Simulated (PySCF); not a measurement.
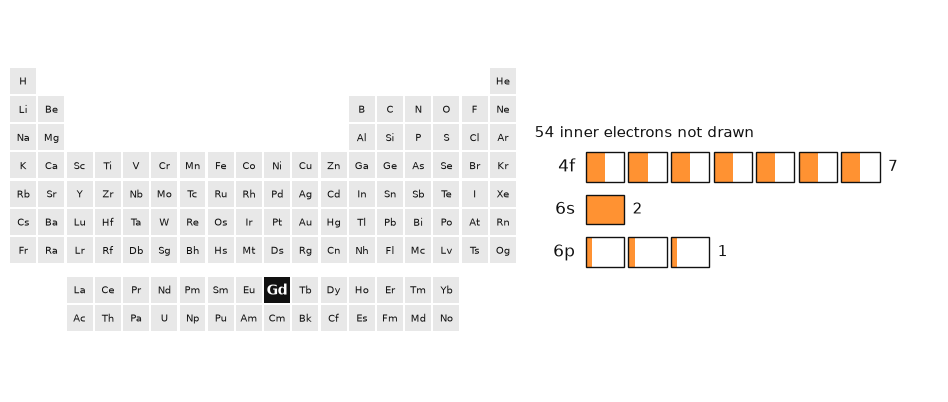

Figure 1. Left, the place of gadolinium in the periodic table; right, the outer shells of the nominal configuration: a box for each of the 2l + 1 orbitals, shaded by the share of the shell that is filled, with the electron count at the right.

**Atomic calculation, with input and output: Gd**

Gd, configuration 1s2 2s2 2p6 3s2 3p6 3d10 4s2 4p6 4d10 4f7 5s2 5p6 6s2 6p1, multiplicity 9. Computed at this level: unrestricted BP86, x2c-TZVPPall, spin-free X2C-1e, Gaussian nucleus (PySCF).

**Input**
```python
from pyscf import gto, scf, dft, mp, cc
import basis_set_exchange as bse
mol = gto.M(atom="Gd 0 0 0", charge=0, spin=8, symmetry="D2h",
            basis=gto.basis.parse(bse.get_basis("x2c-TZVPPall", elements=["Gd"], fmt="nwchem")),
            nucmod="G")
mf = dft.UKS(mol, xc="B88,P86").sfx2c1e()
mf.irrep_nelec = {'Ag': (10, 10), 'B1g': (2, 2), 'B2g': (2, 2), 'B3g': (2, 2), 'Au': (1, 0), 'B1u': (6, 4), 'B2u': (7, 4), 'B3u': (6, 4)}
mf.kernel()
```

The script is an equivalent of what the driver set up; the driver started from orbitals of its own, so the log can be shorter than this script's would be, and it computed the properties (radii, ⟨L²⟩, response) afterwards. It held the occupations shell by shell, which the script's counts by irreducible representation don't always enforce.

**Output (extracts)**
```
damping factor = 0
level_shift factor = 0
DIIS = <class 'pyscf.scf.diis.CDIIS'>
diis_start_cycle = 1
diis_space = 10
diis_damp = 0
SCF conv_tol = 1e-09
SCF conv_tol_grad = None
number electrons alpha = 36  beta = 28
XC functionals = B88,P86
    A. D. Becke.,  Phys. Rev. A 38, 3098 (1988)
    J. P. Perdew.,  Phys. Rev. B 33, 8822 (1986)
cycle= 1 E= -11272.0872793211  delta_E= -0.0363  |g|= 0.269  |ddm|= 0.879
cycle= 2 E= -11272.0803844481  delta_E= 0.00689  |g|= 0.411  |ddm|= 0.533
cycle= 3 E= -11272.0970820613  delta_E= -0.0167  |g|= 0.0105  |ddm|= 0.213
cycle= 4 E= -11272.0974468246  delta_E= -0.000365  |g|= 0.00737  |ddm|= 0.0893
cycle= 5 E= -11272.097568291  delta_E= -0.000121  |g|= 0.00286  |ddm|= 0.0739
cycle= 6 E= -11272.0975876044  delta_E= -1.93e-05  |g|= 0.000504  |ddm|= 0.0492
cycle= 7 E= -11272.0975882358  delta_E= -6.31e-07  |g|= 7.31e-05  |ddm|= 0.00739
cycle= 8 E= -11272.0975882493  delta_E= -1.35e-08  |g|= 5.41e-05  |ddm|= 0.000931
cycle= 9 E= -11272.0975882512  delta_E= -1.89e-09  |g|= 4.85e-06  |ddm|= 0.000275
cycle= 10 E= -11272.0975882513  delta_E= -1.35e-10  |g|= 3.09e-06  |ddm|= 5.77e-05
converged SCF energy = -11272.0975882513  <S^2> = 20.371973  2S+1 = 9.0822845
```

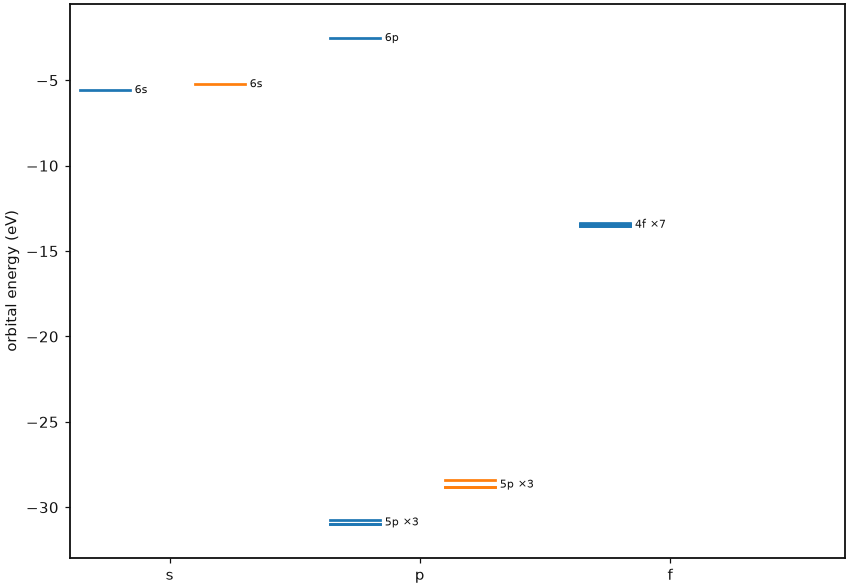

Figure 2. Orbital energies of the mean field, from the top down to −30.9 eV, by angular momentum, α spin at the left of each column and β at the right; ×n counts the orbitals under one label. Empty levels that the record names by l alone aren't drawn. The highest filled orbital is 6p α at −2.53 eV, the lowest empty one f β at −8.32 eV.

**Results in brief**

```
      quantity                      value
       outcome                  converged
  total energy        −11272.0976 hartree
          ⟨S²⟩                     20.372
          ⟨L²⟩                       3.25
SCF iterations                         10
      hardware  1 CPU thread, shared host
      CPU time    8.8 s (integrals apart)
```

**Remarks**

The driver held the occupations shell by shell, and empty d levels lie below the filled 6p. This is not the ground configuration of the species. ⟨L²⟩ departs from that of the intended term, so the determinant mixes terms.
